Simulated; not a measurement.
**A ladder of settings on generalised stacking fault on (111) (glide set) of a Ge-Si solid solution (72 atoms)**

Aim: see how far forces, energy, pressure and gap of generalised stacking fault on (111) (glide set) of a Ge-Si solid solution (72 atoms) move when the settings change, and what each change costs. A setting counts as converged where the r.m.s. difference of forces stays under 1 % of the r.m.s. force.

Calculated with an electronic-structure code; Kohn-Sham DFT, PBE, PAW (set soft_2), plane waves.

## 1. The structure

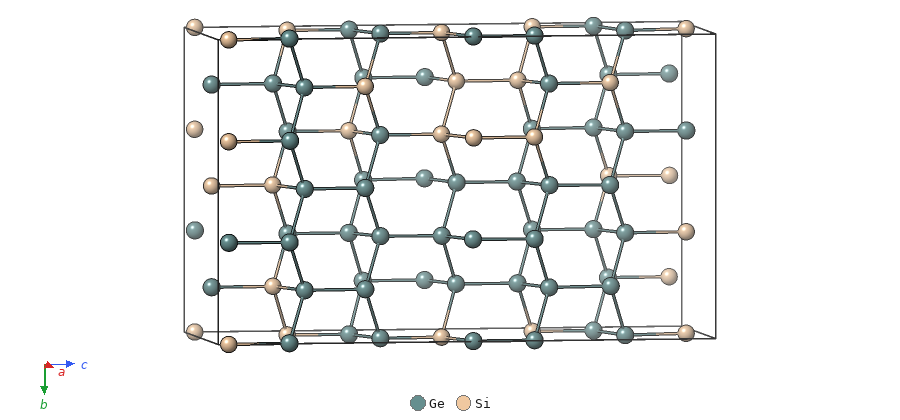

Start, viewed from the side, with the c axis across the page; germanium teal, silicon light orange. Bonds to atoms that aren't drawn are left out. Some periodic images of atoms are drawn too.

The cell holds 72 atoms: 51 Ge and 21 Si. Its edges and angles: a = 6.849 Å, b = 11.862 Å, c = 19.579 Å, α = 90.0°, β = 88.3°, γ = 90.0°. It derives from Ge and Si. Diamond-structure Ge lattice (a = 5.5919 Å, the value set for the mixture), cell with z along [111], 1 x 3 x 2 periods; the third cell vector is tilted by 0.083 of 1/2[11-2] and lengthened by 0.2 Å, so the cell holds one fault (glide set); displaced by a Gaussian of 0.01 Å; 21 of 72 Ge sites given to Si at random (lattice constant by Vegard's rule between Ge and Si).

Limits known from the start: The host structure and its lattice constant were typed by rule, without a check against the phase diagram.

## 2. Plane-wave single point

The first run fixes the reference, at a cutoff of 420 eV.

File input.yaml:

```yaml
crystal:
  lattice:
    - [6.84865, 0.0, 0.0]
    - [0.0, 11.86221, 0.0]
    - [0.5707, 0.0, 19.57091]
  atoms:
    - { symbol: Ge, position: [0.49677, 0.16762, 0.0209] }
    - { symbol: Ge, position: [0.48619, 0.16677, 0.14499] }
    - { symbol: Ge, position: [0.81705, 0.16683, 0.18546] }
    - { symbol: Si, position: [0.8059, 0.16645, 0.30862] }
    - { symbol: Si, position: [0.99902, 0.00021, 0.02095] }
    - { symbol: Ge, position: [0.98785, 0.99899, 0.14373] }
    - { symbol: Si, position: [0.31558, 0.9999, 0.18511] }
    - { symbol: Ge, position: [0.30509, 0.00087, 0.31042] }
    - { symbol: Ge, position: [0.63723, 0.00085, 0.35052] }
    - { symbol: Si, position: [0.62627, 0.00022, 0.47445] }
    - { symbol: Si, position: [0.49855, 0.50021, 0.02067] }
    - { symbol: Si, position: [0.49071, 0.49971, 0.14401] }
    - { symbol: Ge, position: [0.8167, 0.50021, 0.18627] }
    - { symbol: Ge, position: [0.80629, 0.49976, 0.30857] }
    - { symbol: Si, position: [0.99858, 0.3347, 0.02084] }
    - { symbol: Ge, position: [0.98712, 0.33449, 0.14516] }
    - { symbol: Ge, position: [0.31766, 0.33224, 0.186] }
    - { symbol: Si, position: [0.30659, 0.33256, 0.30957] }
    - { symbol: Ge, position: [0.63734, 0.33365, 0.35017] }
    - { symbol: Si, position: [0.62587, 0.33388, 0.47416] }
    - { symbol: Ge, position: [0.13519, 0.16623, 0.35066] }
    - { symbol: Ge, position: [0.12557, 0.16713, 0.47498] }
    - { symbol: Si, position: [0.45682, 0.1674, 0.51569] }
    - { symbol: Si, position: [0.44958, 0.16727, 0.63986] }
    - { symbol: Ge, position: [0.77638, 0.16585, 0.68014] }
    - { symbol: Si, position: [0.76647, 0.16518, 0.80394] }
    - { symbol: Ge, position: [0.9562, 0.00054, 0.51573] }
    - { symbol: Ge, position: [0.94389, 0.0006, 0.63968] }
    - { symbol: Si, position: [0.27478, 0.99973, 0.68087] }
    - { symbol: Ge, position: [0.26736, 0.99954, 0.80449] }
    - { symbol: Ge, position: [0.59584, 0.00194, 0.84568] }
    - { symbol: Si, position: [0.58628, 0.99883, 0.96892] }
    - { symbol: Ge, position: [0.49805, 0.83278, 0.0208] }
    - { symbol: Si, position: [0.48926, 0.83254, 0.14464] }
    - { symbol: Ge, position: [0.81731, 0.83283, 0.18601] }
    - { symbol: Ge, position: [0.80959, 0.83216, 0.30854] }
    - { symbol: Ge, position: [0.00168, 0.66635, 0.02112] }
    - { symbol: Ge, position: [0.98842, 0.66772, 0.14416] }
    - { symbol: Ge, position: [0.31702, 0.6677, 0.18586] }
    - { symbol: Ge, position: [0.309, 0.66774, 0.30956] }
    - { symbol: Ge, position: [0.6373, 0.66586, 0.35072] }
    - { symbol: Ge, position: [0.62946, 0.66727, 0.47475] }
    - { symbol: Ge, position: [0.13468, 0.50185, 0.35025] }
    - { symbol: Ge, position: [0.12428, 0.49947, 0.47455] }
    - { symbol: Ge, position: [0.45912, 0.50011, 0.51615] }
    - { symbol: Ge, position: [0.44361, 0.50034, 0.63859] }
    - { symbol: Ge, position: [0.77714, 0.49929, 0.68116] }
    - { symbol: Ge, position: [0.76576, 0.50134, 0.80385] }
    - { symbol: Si, position: [0.95727, 0.33334, 0.51632] }
    - { symbol: Si, position: [0.94699, 0.33322, 0.63928] }
    - { symbol: Ge, position: [0.27654, 0.33457, 0.67984] }
    - { symbol: Ge, position: [0.26384, 0.33329, 0.80468] }
    - { symbol: Ge, position: [0.59694, 0.33334, 0.84557] }
    - { symbol: Ge, position: [0.58474, 0.3334, 0.96947] }
    - { symbol: Ge, position: [0.09594, 0.16743, 0.8461] }
    - { symbol: Ge, position: [0.0877, 0.16669, 0.96899] }
    - { symbol: Ge, position: [0.13619, 0.83276, 0.34939] }
    - { symbol: Ge, position: [0.12558, 0.83322, 0.47452] }
    - { symbol: Ge, position: [0.45519, 0.83287, 0.51494] }
    - { symbol: Ge, position: [0.44471, 0.83405, 0.63959] }
    - { symbol: Ge, position: [0.77808, 0.83473, 0.68029] }
    - { symbol: Ge, position: [0.7668, 0.83299, 0.80497] }
    - { symbol: Ge, position: [0.95584, 0.66637, 0.51505] }
    - { symbol: Ge, position: [0.94651, 0.66774, 0.63969] }
    - { symbol: Ge, position: [0.27633, 0.66596, 0.68025] }
    - { symbol: Ge, position: [0.26701, 0.66689, 0.80435] }
    - { symbol: Ge, position: [0.5962, 0.66607, 0.84572] }
    - { symbol: Si, position: [0.58668, 0.66567, 0.96911] }
    - { symbol: Si, position: [0.0949, 0.4992, 0.8467] }
    - { symbol: Si, position: [0.08781, 0.50099, 0.96973] }
    - { symbol: Ge, position: [0.09698, 0.83368, 0.84522] }
    - { symbol: Si, position: [0.08514, 0.83374, 0.969] }
kpoints:
  mp_grid: { grid: [2, 1, 1] }
hamiltonian:
  xc: pbe
scf:
  occupations: { method: gaussian, width: 0.025 }
output:
  forces: true
  stress: true
  populations: true
  dos:
    method: { smearing: { sigma: 0.1 } }
    de: 0.1
    projected: { site_lists: { Ge: [Ge], Si: [Si] } }
  eigenvalues: true
  write_density: true
  write_potential: true
  volumetric_format: npy
  elf: true
```

Launch:

```
> dft run input.yaml --threads 8 --pin off --max-ram 15872MiB --backend cpu --events-out ev --progress --plain --runs-dir out
```

Numbers of over 12 decimals in the logs are rounded to 6 here.

What it wrote:

```text
Engine: dft, x86_64-unknown-linux-gnu
Pseudopotentials: kind: paw
Pseudopotential: Ge, paw, valence charge 14, recommended cutoff 420 eV (normal), Ge.paw
Pseudopotential: Si, paw, valence charge 4, recommended cutoff 420 eV (normal), Si.paw
[... 5 lines on functional and potentials left out ...]
Crystal: 72 atoms, lattice volume = 1589.943 Å³
Basis set: ecut = 420 eV, 31103 PW (Γ), exchange–correlation on 96×160×270 points (8 copies of the dense FFT grid, shifted against one another)
Bands: 479, of which v1, the nominal top of the filled ones, is band 399 counted from 1 (398 counted from 0)
Symmetry: 1 space group operations
Space group: P1 (ITA 1), of the structure as read, at distance tolerance 1.2e-4 Å
k-points: 2
[... 5 lines on functional and potentials left out ...]
Initial density: superposition of atomic densities (neutral atoms: chi_scale 0, normalization atom), corrected by the library's trained network
Initial wavefunctions: pseudopotential atomic-orbital guess
Functional: x = pbe(κ = 0.804, μ = 0.219515), c = pbe(β = 0.066725)
SCF iter   1: F=—  HF=-232384.332622 eV  |F-HF|=—  |Δ(HF+E_count)|=         —  Δρ=2.74e-3  dr2=4.50e-1  ethr=1.77e-3  ⟨swp⟩=5.5  Hψ=3384  notcnv=0  defer=47
preconditioner: auto → Resta (q_TF=auto, 2.432 Å⁻¹)  ε∞=2.7  [insulator: Δε(μ)=0.265 eV  Ē_g=20.305 eV  σ=0.025 eV  W_gap=1.00  n_scr=386 (ndim 8)  ℏωp=26.3 eV  f_vac=0.024  D(μ)=0.00/eV (n_scr^D=0)  ε∞_Penn≈2.7]
SCF iter   2: F=—  HF=-232384.317903 eV  |F-HF|=—  |Δ(HF+E_count)|=   1.47e-2  Δρ=1.85e-3  dr2=7.91e-1  ethr=5.63e-5  ⟨swp⟩=3.0  Hψ=1916  notcnv=0  defer=144
SCF iter   3: F=—  HF=-232384.263914 eV  |F-HF|=—  |Δ(HF+E_count)|=   5.40e-2  Δρ=1.18e-3  dr2=9.20e-2  ethr=5.63e-5  ⟨swp⟩=4.0  Hψ=1000  notcnv=0  defer=144
SCF iter   4: F=—  HF=-232384.259226 eV  |F-HF|=—  |Δ(HF+E_count)|=   4.69e-3  Δρ=5.06e-4  dr2=7.10e-3  ethr=1.15e-5  ⟨swp⟩=1.0  Hψ=1102  notcnv=0  defer=144
SCF iter   5: F=—  HF=-232384.258016 eV  |F-HF|=—  |Δ(HF+E_count)|=   1.21e-3  Δρ=1.77e-4  dr2=5.45e-4  ethr=8.89e-7  ⟨swp⟩=2.0  Hψ=1575  notcnv=0  defer=144
SCF iter   6: F=—  HF=-232384.258161 eV  |F-HF|=—  |Δ(HF+E_count)|=   1.45e-4  Δρ=7.93e-5  dr2=9.80e-4  ethr=6.83e-8  ⟨swp⟩=2.0  Hψ=1612  notcnv=0  defer=144
SCF iter   7: F=—  HF=-232384.258088 eV  |F-HF|=—  |Δ(HF+E_count)|=   7.27e-5  Δρ=3.66e-5  dr2=1.62e-4  ethr=6.83e-8  ⟨swp⟩=2.0  Hψ=983  notcnv=0  defer=144
SCF iter   8: F=—  HF=-232384.258074 eV  |F-HF|=—  |Δ(HF+E_count)|=   1.42e-5  Δρ=1.89e-5  dr2=1.97e-5  ethr=2.03e-8  ⟨swp⟩=2.0  Hψ=965  notcnv=0  defer=144
SCF iter   9: F=—  HF=-232384.258168 eV  |F-HF|=—  |Δ(HF+E_count)|=   9.44e-5  Δρ=7.85e-6  dr2=3.07e-6  ethr=2.47e-9  ⟨swp⟩=3.0  Hψ=1612  notcnv=0  defer=144
SCF iter  10: F=—  HF=-232384.258169 eV  |F-HF|=—  |Δ(HF+E_count)|=   9.45e-7  Δρ=3.71e-6  dr2=7.80e-7  ethr=3.85e-10  ⟨swp⟩=2.0  Hψ=1028  notcnv=0  defer=144
SCF iter  11: F=—  HF=-232384.258169 eV  |F-HF|=—  |Δ(HF+E_count)|=   1.91e-7  Δρ=1.59e-6  dr2=2.21e-7  ethr=9.78e-11  ⟨swp⟩=2.0  Hψ=1001  notcnv=0  defer=144
SCF iter  12: F=—  HF=-232384.258169 eV  |F-HF|=—  |Δ(HF+E_count)|=   7.37e-8  Δρ=1.29e-6  dr2=5.94e-7  ethr=1.25e-11  ⟨swp⟩=14.0  Hψ=6575  notcnv=0  recentre
SCF iter  13: F=-232384.258169 eV  HF=-232384.258169 eV  |F-HF|=2.26e-8  |Δ(HF+E_count)|=   3.74e-8  Δρ=7.11e-7  dr2=4.47e-8  ethr=1.25e-11  ⟨swp⟩=5.5  Hψ=4647  notcnv=0
SCF 1 converged in 13 iterations: F = -232384.258169 eV  dr2 = 4.47e-8
  greatest PAW one-centre occupation: 0.998 electrons in one spin orbital (limit 2), on the Ge atom at site 0 (counted from 0), in its partial waves of l = 2
SCF converged after 13 iterations
Free energy (F): -232384.258169 eV
Harris-Foulkes:  -232384.258169 eV  (|F-HF|=2.26e-8)
Internal energy: -232384.258169 eV  (E = F + TS)
E sigma→0 (E₀):  -232384.258169 eV
Entropy (-TS):   -0.000000 eV (-0.000 meV/atom)
Fermi energy:    8.314688 eV
--- Per-component energies (eV) ---
  E_band       = -7829.115576
  E_kinetic    = 6539.725526
  E_local      = -145997.444814  (includes V_loc(G=0)·N_el)
  E_nonlocal   = 21908.683256
  E_hartree    = 65021.739753
  E_xc         = -5012.561406
  E_vxc        = -4276.961881  (∫ρ·V_xc dr)
  E_paw        = -113799.070780  (= ΣΔE_a)
  E_vpaw       = -16046.599301  (= ΣTr[D̂ρ^β])
  E_aug_tail   = 0.015591  (compensation charges beyond the density's cutoff)
  E_ewald      = -61045.345296
  E_smearing   = -0.000000  (= −TS)
  E_closure    = 0.000000  (closes the sum)
  Σ components = -232384.258169   (vs F -232384.258169, Δ=0.00e0)
--- Forces (eV/Å), atoms counted from 1 ---
  atom   1  Ge    -1.57241851    -0.90783662     0.06852450
  atom   2  Ge    -0.20363268    -0.52362310    -0.01486102
  atom   3  Ge     0.06160577    -0.07932076     0.40284786
  atom   4  Si     0.02298072     0.07672996     0.06964105
  atom   5  Si    -1.59896446    -0.47585211    -0.24217238
  atom   6  Ge     0.31301596     0.11178008    -0.26050819
  atom   7  Si     0.42548587    -0.40300085     0.06470883
  atom   8  Ge     0.10619929    -0.13462445    -0.81861780
  atom   9  Ge     0.26679573     0.13518780     0.29586906
  atom  10  Si    -0.19877392     0.37187717     0.10048357
  atom  11  Si    -1.58590248     0.45397332     0.34174147
  atom  12  Si    -0.31487978     0.07427850    -0.36647097
  atom  13  Ge    -0.30303265     0.18578787    -0.37814453
  atom  14  Ge    -0.05534232     0.02148580     0.15398106
[...]
atom  71  Ge     0.00977335    -0.08006576     0.66987706
  atom  72  Si     1.42341982     0.41208210     0.04175227
  max |Σ_I F_I| component: 1.03e-5 eV/Å
--- Stress (GPa, compression-positive) ---
        0.659805       0.013217      -0.855880
        0.013217       6.972397      -0.036280
       -0.855880      -0.036280       2.196384
  P = ⅓ Tr σ = 3.2762 GPa (32.762 kbar)
--- Band table (eV) ---
  k-point 0: bands = ["-16.9609", "-16.9561", "-16.9532", "-16.9530", [... 463 levels ...], "11.5605", "11.5988", "11.6504", "11.6717", "11.7274", "11.7921", "11.8297", "12.0393", "12.0870", "12.1232", "12.1733", "12.3687"]
  k-point 1: bands = ["-16.9608", "-16.9532", "-16.9498", "-16.9480", [... 463 levels ...], "11.8168", "11.8463", "11.8693", "11.9200", "11.9314", "11.9878", "12.0244", "12.0427", "12.6215", "12.6305", "12.6914", "12.7070"]
--- Löwdin populations: 72 sites ---
  site symbol       q [e]
     0     Ge     13.9982
     1     Ge     13.9856
     2     Ge     13.9777
[...]
71     Si      3.9323
  spilling = 0.002355 (of n_electrons = 798.000000)
```

Wall time 15 s (8 threads of AMD EPYC 9R45, shared host); peak memory 6.8 GiB; 1.9 min of CPU time.

Numbers from this run:

```yaml
free_energy: -232384.2582 eV
free_energy_per_atom: -3227.5591 eV/atom
scf_cycles: 13
pressure: 3.276 GPa
r_m_s_force_component: 0.4746 eV/Å
longest_force: 1.909 eV/Å
fermi_energy: 8.315 eV
spacing_of_highest_filled_and_lowest_empty_level: 0.1846 eV
spilling_of_the_projection: 0.002355
```

The r.m.s. force component of 0.47 eV/Å and the pressure of 3.3 GPa set the scale for the differences below.

## 3. Functional revPBE

This functional strengthens the gradient correction of exchange, which tends to weaken binding against PBE.

This step: Kohn-Sham DFT, revPBE, PAW (set soft_2), plane waves.

input.yaml: that of step 2 with these lines changed.

```diff
@@ -10,3 +10,3 @@
 hamiltonian:
-  xc: pbe
+  xc: revpbe
 scf:
@@ -22,5 +22 @@
   eigenvalues: true
-  write_density: true
-  write_potential: true
-  volumetric_format: npy
-  elf: true
```

What it wrote:

```text
[...]
Crystal: 72 atoms, lattice volume = 1589.943 Å³
Basis set: ecut = 420 eV, 31103 PW (Γ), exchange–correlation on 96×160×270 points (8 copies of the dense FFT grid, shifted against one another)
Bands: 479, of which v1, the nominal top of the filled ones, is band 399 counted from 1 (398 counted from 0)
Symmetry: 1 space group operations
[...]
k-points: 2
[...]
SCF iter   1: F=—  HF=-232638.617497 eV  |F-HF|=—  |Δ(HF+E_count)|=         —  Δρ=3.31e-3  dr2=4.93e-1  ethr=1.77e-3  ⟨swp⟩=5.5  Hψ=3382  notcnv=0  defer=46
[...]
SCF iter  12: F=—  HF=-232638.542385 eV  |F-HF|=—  |Δ(HF+E_count)|=   1.77e-7  Δρ=1.30e-6  dr2=5.47e-7  ethr=1.25e-11  ⟨swp⟩=10.5  Hψ=4514  notcnv=0  recentre
SCF iter  13: F=-232638.542384 eV  HF=-232638.542384 eV  |F-HF|=1.53e-8  |Δ(HF+E_count)|=   2.50e-8  Δρ=7.38e-7  dr2=1.03e-8  ethr=1.25e-11  ⟨swp⟩=2.0  Hψ=2576  notcnv=0
SCF 1 converged in 13 iterations: F = -232638.542384 eV  dr2 = 1.03e-8
[...]
SCF converged after 13 iterations
Free energy (F): -232638.542384 eV
[...]
Internal energy: -232638.542384 eV  (E = F + TS)
E sigma→0 (E₀):  -232638.542384 eV
Fermi energy:    8.444477 eV
[...]
Σ components = -232638.542384   (vs F -232638.542384, Δ=0.00e0)
--- Forces (eV/Å), atoms counted from 1 ---
  atom   1  Ge    -1.59999299    -0.93200078     0.06858976
  atom   2  Ge    -0.20904055    -0.53838550    -0.01332188
  atom   3  Ge     0.06289417    -0.08153790     0.41130254
  atom   4  Si     0.02520838     0.07823409     0.07049817
[...]
atom  72  Si     1.44861830     0.43040577     0.04571553
  max |Σ_I F_I| component: 1.20e-5 eV/Å
--- Stress (GPa, compression-positive) ---
        1.897821       0.013466      -0.889210
        0.013466       8.284043      -0.036893
       -0.889210      -0.036893       3.482906
  P = ⅓ Tr σ = 4.5549 GPa (45.549 kbar)
--- Band table (eV) ---
[...]
--- Löwdin populations: 72 sites ---
  site symbol       q [e]
     0     Ge     13.9967
     1     Ge     13.9837
     2     Ge     13.9761
[...]
71     Si      3.9353
  spilling = 0.002408 (of n_electrons = 798.000000)
```

Wall time 14 s (8 threads); peak memory 6.8 GiB; 1.8 min of CPU time.

Forces differ from the reference by 11 meV/Å r.m.s., 2.3 % of their size; the pressure by +1.3 GPa and the gap by +0.0061 eV.

## 4. Cutoff 250 eV

The basis is cut, and this run measures the price in accuracy. It goes from 420 to 250 eV.

This step: Kohn-Sham DFT, PBE, PAW (set soft_2), plane waves.

input.yaml, the sections that differ from step 3:

```yaml
hamiltonian:
  xc: pbe
output:
  forces: true
  stress: true
  populations: intrinsic
  dos:
    method: { smearing: { sigma: 0.15 } }
    de: 0.1
    projected: { site_lists: { Ge: [Ge], Si: [Si] } }
  eigenvalues: true
basis:
  ecutwfc: "250 eV"
# crystal, kpoints, scf: as in step 3
```

What it wrote:

```text
Warning: basis.ecutwfc = 250 eV is below the records' recommended 420 eV, and the density's cutoff is lower with it unless basis.ecutrho_ratio is high enough to keep the records' density cutoff: compare with a run at a higher cutoff
[...]
Crystal: 72 atoms, lattice volume = 1589.943 Å³
Basis set: ecut = 250 eV, 14271 PW (Γ), exchange–correlation on 72×128×216 points (8 copies of the dense FFT grid, shifted against one another)
Bands: 479, of which v1, the nominal top of the filled ones, is band 399 counted from 1 (398 counted from 0)
Symmetry: 1 space group operations
[...]
k-points: 2
[...]
SCF iter   1: F=—  HF=-232326.735471 eV  |F-HF|=—  |Δ(HF+E_count)|=         —  Δρ=6.63e-3  dr2=6.66e-1  ethr=1.77e-3  ⟨swp⟩=6.0  Hψ=3247  notcnv=0  defer=22
[...]
SCF iter  10: F=-232320.466119 eV  HF=-232320.466119 eV  |F-HF|=5.70e-8  |Δ(HF+E_count)|=   1.39e-7  Δρ=1.49e-6  dr2=9.36e-8  ethr=1.25e-11  ⟨swp⟩=11.5  Hψ=3831  notcnv=0
SCF 1 converged in 10 iterations: F = -232320.466119 eV  dr2 = 9.36e-8
[...]
SCF converged after 10 iterations
Free energy (F): -232320.466119 eV
[...]
Internal energy: -232320.466119 eV  (E = F + TS)
E sigma→0 (E₀):  -232320.466119 eV
Entropy (-TS):   -0.000000 eV (-0.000 meV/atom)
Fermi energy:    8.272145 eV
[...]
--- Forces (eV/Å), atoms counted from 1 ---
  atom   1  Ge    -1.57941939    -0.88032220     0.04256717
  atom   2  Ge    -0.21022622    -0.56354325    -0.01439664
  atom   3  Ge     0.06357780    -0.09109174     0.42350490
  atom   4  Si     0.02065998     0.07901530     0.06969975
  atom   5  Si    -1.61238144    -0.46275411    -0.21311861
  atom   6  Ge     0.34731579     0.10553698    -0.29064519
  atom   7  Si     0.42874544    -0.40567502     0.06772894
  atom   8  Ge     0.13478057    -0.12612653    -0.86325276
  atom   9  Ge     0.27664649     0.15709911     0.31814138
  atom  10  Si    -0.20220511     0.37363386     0.09968799
  atom  11  Si    -1.60080671     0.43946256     0.37166653
  atom  12  Si    -0.32257942     0.07538639    -0.36550071
  atom  13  Ge    -0.33893591     0.19657128    -0.39903206
  atom  14  Ge    -0.05090886     0.00375649     0.15102222
[...]
atom  71  Ge    -0.00072875    -0.08543155     0.72475158
  atom  72  Si     1.43512379     0.39845065     0.01133944
  max |Σ_I F_I| component: 4.32e-5 eV/Å
--- Stress (GPa, compression-positive) ---
        1.135565       0.014710      -0.877658
        0.014710       7.413913      -0.045721
       -0.877658      -0.045721       2.734907
  P = ⅓ Tr σ = 3.7615 GPa (37.615 kbar)
--- Band table (eV) ---
[...]
--- intrinsic populations: 72 sites ---
  site symbol       q [e]
     0     Ge     14.0333
     1     Ge     14.0123
     2     Ge     14.0048
[...]
71     Si      3.9596
  spilling = 0.000000 (of n_electrons = 798.000000)
```

It took 6.5 s on 8 threads; peak memory 3.7 GiB; 47 s of CPU time.

The program notes that the cutoff lies under the one recommended for these potentials.

Forces differ from the reference by 20 meV/Å r.m.s., 4.3 % of their size, over a tolerance of 1 %; the energy by +886 meV/atom and the pressure by +0.49 GPa. The setting is coarser than the default on purpose.

[end of part 1 of 3]

[Logs are printed without paths, hosts, clocks, repeated set-up lines and the standing remarks that a program may print on its own settings, such as how far it seeks lower states.]

[Hosts, paths, dates, database ids (printed as entryN), source tags and the programs' standing remarks are cut or masked in the printed files.]
